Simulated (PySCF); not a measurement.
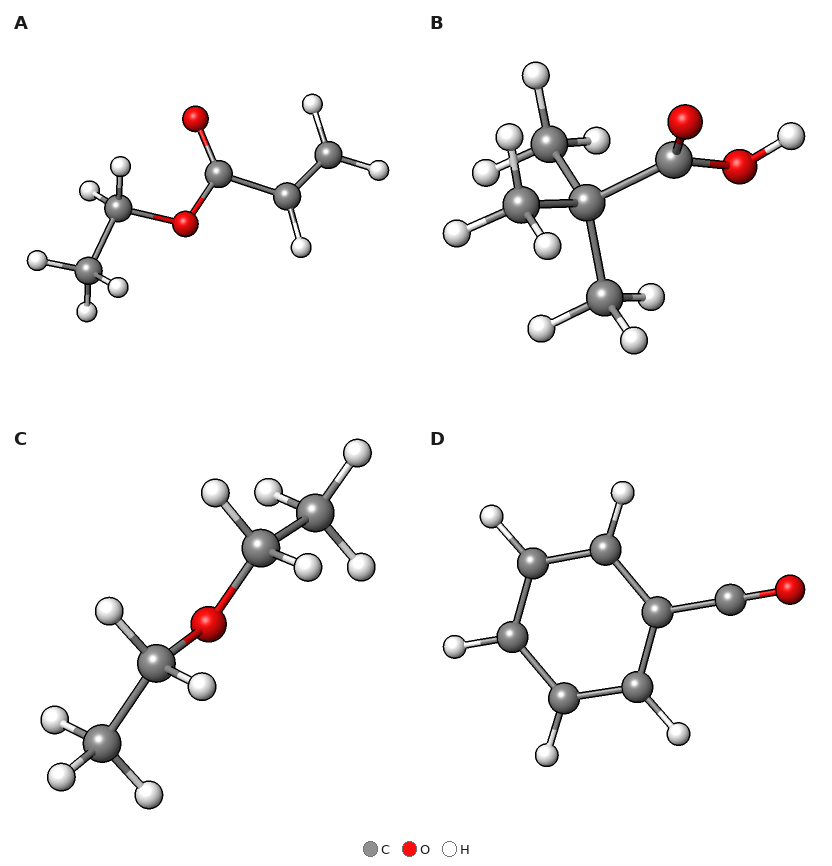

Simulated data, not a measurement (program: PySCF).

Which panel belongs to which SMILES?
(1) CC(C)(C)C(=O)O
(2) C=CC(=O)OCC
(3) [O+]#Cc1ccccc1
(4) CCOCC

A is (2), B is (1), C is (4), D is (3).

Time and hardware: 4 timed runs behind this (inputs of 13 to 17 atoms) needed 38 s to 4 min of wall time each, on one thread of Arm Neoverse V1. The hosts were shared with other jobs, which can slow a run.
